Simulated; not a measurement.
# MoS2/MoS2 (multilayer of trigonal-prismatic sheets): the gap up the ladder of methods

Wanted: a ladder of band gaps for MoS2/MoS2 (multilayer of trigonal-prismatic sheets), from density functionals to G0W0.

Method: density functionals, hybrids and G0W0, plane waves, PAW.

## 1. The structure

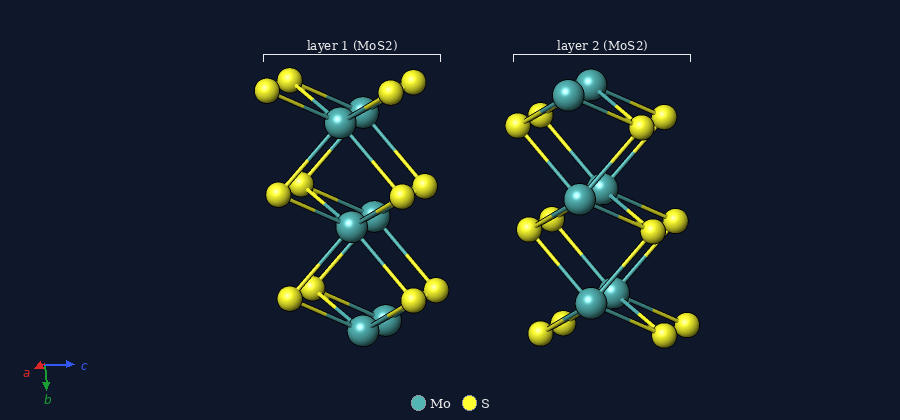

The starting structure, seen from the side, with the c axis across the page (molybdenum teal, sulfur yellow). 2×3×1 cells are drawn.

The cell holds 6 atoms: 2 Mo and 4 S. Cell: a = 3.152 Å, b = 3.152 Å, c = 41.600 Å, α = 90.0°, β = 90.0°, γ = 120.0°. Regions: layer 1 (MoS2), 3 atoms (1 Mo and 2 S); layer 2 (MoS2), 3 atoms (1 Mo and 2 S). Vacuum lies along c.

The structure was relaxed with PBE-D3(BJ). The runs that relaxed it are not among those shown. The default PAW set here is soft_2. Its files were made with PBE. The Coulomb interaction is cut off across the vacuum.

## 2. PBE on the 9×9×1 mesh

Levels along a band path and on the mesh show where this functional puts the band edges.

This step: DFT, PBE, plane waves, PAW.

input.yaml reads:

```yaml
crystal:
  lattice:
    - [3.1517644627, 0.0, 0.0]
    - [-1.5758822313, 2.7295080914, 0.0]
    - [0.0, 0.0, 41.6]
  atoms:
    - { symbol: Mo, position: [0.3333333333, 0.6666666667, 0.4271354801] }
    - { symbol: S, position: [0.6666666667, 0.3333333333, 0.4647836221] }
    - { symbol: S, position: [0.6666666667, 0.3333333333, 0.3894521398] }
    - { symbol: Mo, position: [0.6666666667, 0.3333333333, 0.5728645199] }
    - { symbol: S, position: [0.3333333333, 0.6666666667, 0.6105478602] }
    - { symbol: S, position: [0.3333333333, 0.6666666667, 0.5352163779] }
  periodic: [true, true, false]
kpoints:
  mp_grid: { grid: [9, 9, 1] }
  band_path:
    path:
      - [0, 0, 0]
      - [0.5, 0, 0]
      - [0.3333333333333, 0.3333333333333, 0]
      - [0, 0, 0]
    npoints: 10
hamiltonian:
  xc: pbe
scf:
  occupations: { method: fermi_dirac, width: 0.02 }
  n_extra_bands: 6
output:
  eigenvalues: true
  write_density: true
  write_potential: true
  elf: true
  volumetric_format: npy
```

The run is started by

```
> dft run input.yaml --threads 3 --pin off --max-ram 92160MiB --backend cuda --events-out ev --progress --plain --runs-dir out --devices 1 --max-vram 13GiB  # rebuilt from the run's record
```

Numbers of over 12 decimals in the logs are rounded to 6 here.

What it wrote:

```text
scf.n_extra_bands = 6 over 26 filled bands (N_el = 52.0): the run solves 32 bands
GPUs: using 1 of 1 available (devices: 1).
Engine: dft, x86_64-unknown-linux-gnu
Pseudopotentials: kind: paw
Pseudopotential: Mo, paw, valence charge 14, recommended cutoff 420 eV (normal), Mo.paw
Pseudopotential: S, paw, valence charge 6, recommended cutoff 420 eV (normal), S.paw
Functional definition: PBE
  parameter kappa = 0.804
  parameter beta = 0.066725
  exchange = pbe_x(kappa = kappa, mu = beta*pi^2/3)
  correlation = pbe_c(beta = beta)
device memory: the entry about to start is reckoned to put 3.1 GiB on a device that reports 28.4 GiB free (of which the cap on the GPU budget leaves the run 13.0 GiB)
GPU FFT provider: cuFFT
GPU libraries: cuBLAS 13.8.2, cuFFT 12.4.0, cuSOLVER 12.3.4
Crystal: 6 atoms, lattice volume = 357.875 Å³
Basis set: ecut = 420 eV, 6919 PW (Γ)
Bands: 32, of which v1, the nominal top of the filled ones, is band 26 counted from 1 (25 counted from 0)
Symmetry: 12 space group operations
Space group: P-3m1 (ITA 164), of the structure as read, at distance tolerance 7.1e-5 Å
k-points: 12 of 81
Non-local potential: Mo, projectors of the file, l = 0: 3, l = 1: 2, l = 2: 2, l = 3: 1
Non-local potential: S, projectors of the file, l = 0: 2, l = 1: 2, l = 2: 2
PAW form: soft (Blöchl's): semilocal exchange-correlation on the pseudo side does not see the compensation charge
PAW one-centre angular grid: Mo, 590 points (default); XC on 64 Gauss nodes
PAW one-centre angular grid: S, 110 points (default); XC on 64 Gauss nodes
Initial density: superposition of atomic densities (neutral atoms: chi_scale 0, normalization atom), corrected by the library's trained network
Initial wavefunctions: pseudopotential atomic-orbital guess
GPU buffer pool allocated for 165888 grid points (all kernels)
GPU transforms: local potential and band sums: pruned to the plane-wave sphere, on 24×24×288
Functional: x = pbe(κ = 0.804, μ = 0.219515), c = pbe(β = 0.066725)
SCF iter   1: F=—  HF=-13525.538443 eV  |F-HF|=—  |Δ(HF+E_count)|=         —  Δρ=3.22e-3  dr2=8.38e-2  ethr=1.77e-3  ⟨swp⟩=15.8  Hψ=3123  notcnv=0
preconditioner: auto → Resta (q_TF=auto, 1.978 Å⁻¹)  ε∞=3.3  [insulator: Δε(μ)=1.255 eV  Ē_g=7.787 eV  σ=0.020 eV  W_gap=1.00  n_scr=26 (ndim 8)  ℏωp=11.8 eV  f_vac=0.691  D(μ)=0.00/eV (n_scr^D=0)  ε∞_Penn≈3.3  vacuum switching on, ρ_ref=4.4e-3 e/Å³]
SCF iter   2: F=—  HF=-13525.549805 eV  |F-HF|=—  |Δ(HF+E_count)|=   1.14e-2  Δρ=2.31e-3  dr2=8.35e-2  ethr=1.61e-4  ⟨swp⟩=4.8  Hψ=942  notcnv=0
SCF iter   3: F=—  HF=-13525.543743 eV  |F-HF|=—  |Δ(HF+E_count)|=   6.06e-3  Δρ=1.47e-3  dr2=1.96e-3  ethr=1.61e-4  ⟨swp⟩=2.8  Hψ=623  notcnv=0
SCF iter   4: F=—  HF=-13525.547735 eV  |F-HF|=—  |Δ(HF+E_count)|=   3.99e-3  Δρ=3.01e-4  dr2=8.37e-4  ethr=3.76e-6  ⟨swp⟩=3.5  Hψ=1046  notcnv=0
SCF iter   5: F=—  HF=-13525.547807 eV  |F-HF|=—  |Δ(HF+E_count)|=   7.12e-5  Δρ=8.12e-5  dr2=7.84e-5  ethr=1.61e-6  ⟨swp⟩=2.8  Hψ=685  notcnv=0
SCF iter   6: F=—  HF=-13525.547984 eV  |F-HF|=—  |Δ(HF+E_count)|=   1.77e-4  Δρ=3.73e-5  dr2=4.99e-6  ethr=1.51e-7  ⟨swp⟩=3.2  Hψ=727  notcnv=0
SCF iter   7: F=—  HF=-13525.547988 eV  |F-HF|=—  |Δ(HF+E_count)|=   4.38e-6  Δρ=1.68e-5  dr2=4.54e-6  ethr=9.59e-9  ⟨swp⟩=3.2  Hψ=856  notcnv=0
SCF iter   8: F=—  HF=-13525.547987 eV  |F-HF|=—  |Δ(HF+E_count)|=   4.95e-7  Δρ=5.65e-6  dr2=6.13e-7  ethr=8.74e-9  ⟨swp⟩=2.5  Hψ=615  notcnv=0
SCF iter   9: F=-13525.547987 eV  HF=-13525.547987 eV  |F-HF|=8.60e-9  |Δ(HF+E_count)|=   5.25e-8  Δρ=9.49e-7  dr2=1.03e-8  ethr=1.92e-10  ⟨swp⟩=4.7  Hψ=1723  notcnv=0
SCF 1 converged in 9 iterations: F = -13525.547987 eV  dr2 = 1.03e-8
[...]
device memory: the entry about to start is reckoned to put 3.9 GiB on a device that reports 28.2 GiB free (of which the cap on the GPU budget leaves the run 13.0 GiB)
NSCF: frozen V_eff on 31 k-points
WARN: The output density's exchange-correlation potential varies sharply where the density is thin. Do not read a vacuum level from v_tot or v_xc, or from such a field of the output density. On a cell that repeats whose density bears no net charge and no dipole along the vacuum's axis use v_es (v_loc + v_h of the components); under efield.dipole_correction with no amplitude use v_es + v_field, which holds any externa [...]
SCF converged after 9 iterations
Free energy (F): -13525.547987 eV
Harris-Foulkes:  -13525.547987 eV  (|F-HF|=8.60e-9)
Internal energy: -13525.547987 eV  (E = F + TS)
E sigma→0 (E₀):  -13525.547987 eV
Fermi energy:    -4.811568 eV
--- Per-component energies (eV) ---
  E_band       = -1152.420479
  E_kinetic    = 1313.402535
  E_local      = -192783.511274  (includes V_loc(G=0)·N_el)
  E_nonlocal   = 398.407388
  E_hartree    = 95518.402618
  E_xc         = -757.540165
  E_vxc        = -810.718047  (∫ρ·V_xc dr)
  E_paw        = -8803.141590  (= ΣΔE_a)
  E_vpaw       = -306.784168  (= ΣTr[D̂ρ^β])
  E_aug_tail   = 0.000080  (compensation charges beyond the density's cutoff)
  E_ewald      = 91588.432421
  E_smearing   = -0.000000  (= −TS)
  E_closure    = 0.000000  (closes the sum)
  Σ components = -13525.547987   (vs F -13525.547987, Δ=0.00e0)
--- Band table (eV; the first three rows and the last of 12) ---
  k-point 0: bands = [... 22 lower, -7.3618, -7.2087, -6.1878, -5.4267, -3.1040, -3.1040, -3.0805, -3.0805, ... 2 higher]
  k-point 1: bands = [... 22 lower, -7.1944, -6.7828, -6.2257, -5.7057, -3.3175, -3.2844, -3.2798, -3.1388, ... 2 higher]
  k-point 2: bands = [... 22 lower, -7.3543, -6.9723, -6.5659, -6.4818, -3.8801, -3.5171, -3.5075, -3.3712, ... 2 higher]
  k-point 11: bands = [... 22 lower, -8.0710, -8.0710, -5.9817, -5.8822, -4.1393, -4.1393, -3.2096, -2.6221, ... 2 higher]
```

The job ended after 10 s (1 × NVIDIA H100 80GB HBM3 (shared by 6 runs) with 3 threads of AMD EPYC 7R13 (Zen 3), shared host; peak memory 0.99 GiB).

This step gave:

```yaml
filled_bands: 26
gap: 1.214 eV
valence_top_at: Γ
conduction_bottom_at: k = (0.167, 0.167, 0.000)
least_direct_gap: 1.743 eV
cell_height: 41.60 Å
thickness_between_outer_atoms: 9.198 Å
ionisation_potential_top_face: 5.427 eV
electron_affinity_top_face: 4.213 eV
```

Over mesh and path the gap is 1.214 eV, from k = Γ to k = (0.167, 0.167, 0.000). The least direct gap found is 1.743 eV, at k = (0.333, 0.333, 0.000). On the 9×9×1 mesh alone the same run gives 1.285 eV, so that mesh misses an edge of PBE: 1.285 − 1.214 = +0.071 eV. The program's warnings for this run: xc potential rough in thin density.

## 3. PBE+SOC on the 9×9×1 mesh

This run has two-component orbitals with spin-orbit coupling.

This step: DFT, PBE with spin-orbit coupling, plane waves, PAW.

Changes to input.yaml since step 2:

```diff
@@ -17,7 +17,7 @@
     path:
-      - [0, 0, 0]
-      - [0.5, 0, 0]
-      - [0.3333333333333, 0.3333333333333, 0]
-      - [0, 0, 0]
-    npoints: 10
+      - [0.0, 0.0, 0.0]
+      - [0.5, 0.0, 0.0]
+      - [0.3333333333, 0.3333333333, 0.0]
+      - [0.1666666667, 0.1666666667, 0.0]
+    npoints: 1
 hamiltonian:
@@ -26,3 +26,6 @@
   occupations: { method: fermi_dirac, width: 0.02 }
-  n_extra_bands: 6
+  n_extra_bands: 12
+magnetization:
+  noncollinear: true
+  spin_orbit: true
 output:
```

What it wrote:

```text
[...]
GPUs: using 1 of 1 available (devices: 1).
[...]
non-collinear run that drives no moment, with spin-orbit: no starting moment large enough to seed its density (crystal.atoms[].spin), no starting occupations that ask for one, no magnetisation constraint and no magnetic field, so the semilocal B_xc is pinned to zero
[...]
GPU FFT provider: cuFFT
GPU libraries: cuBLAS 13.8.2, cuFFT 12.4.0, cuSOLVER 12.3.4
Crystal: 6 atoms, lattice volume = 357.875 Å³
Basis set: ecut = 420 eV, 6919 PW (Γ)
Bands: 64, of which v1, the nominal top of the filled ones, is band 52 counted from 1 (51 counted from 0)
Symmetry: 12 space group operations + 12 with time reversal
[...]
k-points: 12 of 81
Projection manifold: j_resolved (fully-relativistic pseudo-atomic orbitals)
[...]
GPU buffer pool allocated for 165888 grid points (all kernels)
[...]
site 1: m = (+0.0000, +0.0000, +0.0000) μB, |m| = 0.0000 μB  (R = 0.99 Å)
  site 2: m = (+0.0000, +0.0000, +0.0000) μB, |m| = 0.0000 μB  (R = 0.99 Å)
  site 3: m = (+0.0000, +0.0000, +0.0000) μB, |m| = 0.0000 μB  (R = 0.99 Å)
  site 4: m = (+0.0000, +0.0000, +0.0000) μB, |m| = 0.0000 μB  (R = 0.99 Å)
  site 5: m = (+0.0000, +0.0000, +0.0000) μB, |m| = 0.0000 μB  (R = 0.99 Å)
Free energy (F): -13527.904938 eV
[...]
Internal energy: -13527.904938 eV  (E = F + TS)
E sigma→0 (E₀):  -13527.904938 eV
Fermi energy:    -4.810860 eV
[...]
--- Band table (eV; the first three rows and the last of 12) ---
  k-point 0: bands = [... 48 lower, -6.1820, -6.1820, -5.4228, -5.4228, -3.1448, -3.1448, -3.1222, -3.1222, ... 8 higher]
  k-point 1: bands = [... 48 lower, -6.2210, -6.2210, -5.7026, -5.7026, -3.3335, -3.3335, -3.2893, -3.2893, ... 8 higher]
  k-point 2: bands = [... 48 lower, -6.5625, -6.5625, -6.4788, -6.4788, -3.8818, -3.8818, -3.5319, -3.5319, ... 8 higher]
  k-point 11: bands = [... 48 lower, -6.0187, -6.0187, -5.8419, -5.8419, -4.1423, -4.1423, -4.1400, -4.1400, ... 8 higher]
[key lines of the parts left out:]
SCF converged after 11 iterations
Magnetization: |M| = 0.0000 μB,  M = (+0.0000, +0.0000, +0.0000) μB
```

Run time: 9.3 s. Hardware: 1 × NVIDIA H100 80GB HBM3 (shared by 6 runs) with 3 threads; peak memory 1.2 GiB; 20 s of CPU time.

This step gave:

```
gap                             : 1.207 eV
valence top at                  : Γ
conduction bottom at            : k = (0.167, 0.167, 0.000)
least direct gap                : 1.700 eV
cell height                     : 41.60 Å
thickness between outer atoms   : 9.198 Å
ionisation potential (top face) : 5.423 eV
electron affinity (top face)    : 4.216 eV
```

Over mesh and listed points the gap is 1.207 eV, from k = Γ to k = (0.167, 0.167, 0.000). The least direct gap found is 1.700 eV, at k = (0.333, 0.333, 0.000). On the 9×9×1 mesh alone the same run gives 1.279 eV, so that mesh misses an edge of PBE+SOC: 1.279 − 1.207 = +0.072 eV. PBE+SOC against PBE: 1.207 − 1.214 = −0.007 eV, with the same mesh, set of files (read in its fully relativistic form for the spin-orbit run) and cutoff, and both edges at the same k points. The spin-orbit run sees mesh and listed points alone, so its gap is an upper bound: the coupling can move an edge off these points, and the change over the zone, its sign included where it is small, is not known. The program's warnings for this run: xc potential rough in thin density.

## 4. HSE06 on the 9×9×1 mesh

HSE06 mixes in a quarter of exact exchange at short range.

This step: DFT, HSE06, plane waves, PAW.

Changes to input.yaml since step 3:

```diff
@@ -23,9 +23,6 @@
 hamiltonian:
-  xc: pbe
+  xc: hse06
 scf:
-  occupations: { method: fermi_dirac, width: 0.02 }
-  n_extra_bands: 12
-magnetization:
-  noncollinear: true
-  spin_orbit: true
+  occupations: { method: fixed }
+  n_extra_bands: 6
 output:
```

What it wrote:

```text
[...]
GPUs: using 1 of 1 available (devices: 1).
[...]
davidson cushion auto → on  (no smearing: the cushion is to keep the highest requested band from converging to the state above it; pin scf.eigensolver.cushion to override)
[...]
GPU FFT provider: cuFFT
GPU libraries: cuBLAS 13.8.2, cuFFT 12.4.0, cuSOLVER 12.3.4
Crystal: 6 atoms, lattice volume = 357.875 Å³
Basis set: ecut = 420 eV, 6919 PW (Γ)
[...]
k-point 0: bands = [... 22 lower, -7.9833, -7.9181, -6.6981, -5.8770, -2.8022, -2.8022, -2.7733, -2.7733, ... 2 higher]
  k-point 1: bands = [... 22 lower, -7.8522, -7.4359, -6.7527, -6.1863, -3.0647, -2.9999, -2.9816, -2.8678, ... 2 higher]
  k-point 2: bands = [... 22 lower, -8.0705, -7.6624, -7.1378, -7.0386, -3.6881, -3.2942, -3.2936, -3.1418, ... 2 higher]
  k-point 11: bands = [... 22 lower, -8.9022, -8.9022, -6.4101, -6.3038, -4.0906, -4.0906, -2.8913, -2.2346, ... 2 higher]
  the weakly bound empty levels are not read free of the cell's end (exact_exchange)
[key lines of the parts left out:]
Free energy (F): -13531.597700 eV
Fermi energy:    -5.876980 eV
```

The job ended after 27 s (1 × NVIDIA H100 80GB HBM3 (shared by 6 runs) with 3 threads; peak memory 1.9 GiB).

Numbers from this step:

```
gap                             : 1.786 eV
valence top at                  : Γ
conduction bottom at            : K
least direct gap                : 2.213 eV
ionisation potential (top face) : 5.877 eV
electron affinity (top face)    : 4.091 eV
exact-exchange fraction         : 0.25
```

Over mesh and listed points the gap is 1.786 eV, from k = Γ to k = (0.333, 0.333, 0.000). The least direct gap found is 2.213 eV, at k = (0.333, 0.333, 0.000). HSE06 against PBE: 1.786 − 1.214 = +0.572 eV. Mesh, set of files and cutoff are the same, but the conduction bottom lies at another k point, so this need not be the shift of one pair of states. The program's warnings for this run: xc potential rough in thin density.

[end of part 1 of 2]

[Paths, hosts, dates, memory and timing lines, banners, echoed tables and standing remarks are left out of the program output.]

[Logs are printed without paths, hosts, clocks, repeated set-up lines and the standing remarks that a program may print on its own settings, such as how far it seeks lower states.]

[Runs of the session that timed out or met a known fault of the program may be left out.]

[Cells called generated may have been cut or substituted from an entry of the Crystallography Open Database or the Materials Project.]

[Hosts, paths, dates, database ids (printed as entryN), source tags and the programs' standing remarks are cut or masked in the printed files.]
